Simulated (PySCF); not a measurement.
Single-point calculation, with input and output: GaH3Cl (charge −1)

System: GaH3Cl, charge −1, multiplicity 3, SMILES [H][Ga-]([H])([H])[Cl].
Method: PBE0/STO-6G, UKS (PySCF 2.14.0).

The geometry is that of the parent species in another charge or spin state. The geometry comes from this level: GFN2-xTB.

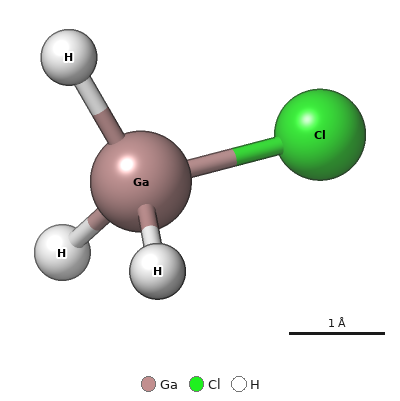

Figure 1. The input geometry (ball-and-stick view, seen at a tilt). Sticks mark near contacts.

The input (input.py):
```python
from pyscf import gto, dft

molecule = gto.Mole()
molecule.atom = 'mol.xyz'
molecule.spin = 2
molecule.charge = -1
molecule.basis = 'sto-6g'
molecule.verbose = 3
molecule.max_memory = 1860
molecule.build()

calc0 = dft.UKS(molecule, xc='pbe0')
calc0.grids.level = 5
calc0.conv_tol = 1e-10
calc0.kernel()
if not calc0.converged:
    calc0 = calc0.newton().run(calc0.mo_coeff, calc0.mo_occ)

e_final = calc0.e_tot
print(f'total energy: {e_final:.8f} hartree')
```

File mol.xyz:
```
5

Ga     0.002750    -0.000930    -0.104610
Cl     0.007540    -0.017830     1.986020
H      1.480820     0.011930    -0.640690
H     -0.748550     1.287050    -0.607140
H     -0.742550    -1.280220    -0.633580
```

Machine: 1 thread of Arm Neoverse V1, 24 GiB of memory available, shared host.

Launch command:
```bash
OMP_NUM_THREADS=1 python input.py
```

Output:
```
WARN: HOMO -0.162097353007488 >= LUMO -0.515613437613321

WARN: HOMO 0.402860956023073 >= LUMO 0.341240651796331

WARN: HOMO 0.355596464521264 >= LUMO 0.24653204843618

WARN: HOMO 0.339961332088213 >= LUMO 0.216125454783894

WARN: HOMO 0.338878077891477 >= LUMO 0.212878541887143

WARN: HOMO 0.338581463505358 >= LUMO 0.213445421449147

WARN: HOMO 0.338484470339734 >= LUMO 0.213566286870574

WARN: HOMO 0.337929106077476 >= LUMO 0.214312235019939

WARN: HOMO 0.337354201912763 >= LUMO 0.213736865146421

WARN: HOMO 0.337221010529846 >= LUMO 0.212851845667955

WARN: HOMO 0.337224341618195 >= LUMO 0.212360541161819

WARN: HOMO 0.337229004559451 >= LUMO 0.212788871144401

WARN: HOMO 0.337194202821858 >= LUMO 0.211359758897205

WARN: HOMO 0.337108432538425 >= LUMO 0.213857405336193

WARN: HOMO 0.33706328247571 >= LUMO 0.213174519110679

WARN: HOMO 0.337016585121711 >= LUMO 0.212468499875781

WARN: HOMO 0.337013318404991 >= LUMO 0.212443397624581

WARN: HOMO 0.337002802295613 >= LUMO 0.212403632098084

WARN: HOMO 0.336993735743856 >= LUMO 0.212585780180584

WARN: HOMO 0.336980858913685 >= LUMO 0.212329519211018

WARN: HOMO 0.336982098126948 >= LUMO 0.212432403520039

WARN: HOMO 0.336972976418341 >= LUMO 0.212395895724302

WARN: HOMO 0.336968038231573 >= LUMO 0.212383710122671

WARN: HOMO 0.336967616886521 >= LUMO 0.212385653154322

WARN: HOMO 0.336967978067899 >= LUMO 0.212386845363035

WARN: HOMO 0.336968066168375 >= LUMO 0.212387451439327

WARN: HOMO 0.336968398707498 >= LUMO 0.212387700814961

WARN: HOMO 0.33696855998864 >= LUMO 0.212387845311643

WARN: HOMO 0.336968711749779 >= LUMO 0.212388088807309

WARN: HOMO 0.336968587607687 >= LUMO 0.212388002240621

WARN: HOMO 0.336968289310171 >= LUMO 0.212387562656972

WARN: HOMO 0.33696827492526 >= LUMO 0.21238754085743

converged SCF energy = -2373.95780136184  <S^2> = 2.0043906  2S+1 = 3.0029256
total energy: -2373.95780136 hartree
```

Summary:

- outcome: converged
- total energy: −2373.957801 hartree
- basis functions: 30
- ⟨S²⟩: 2.004
- wall time: 22 s
- peak memory: 0.25 GiB
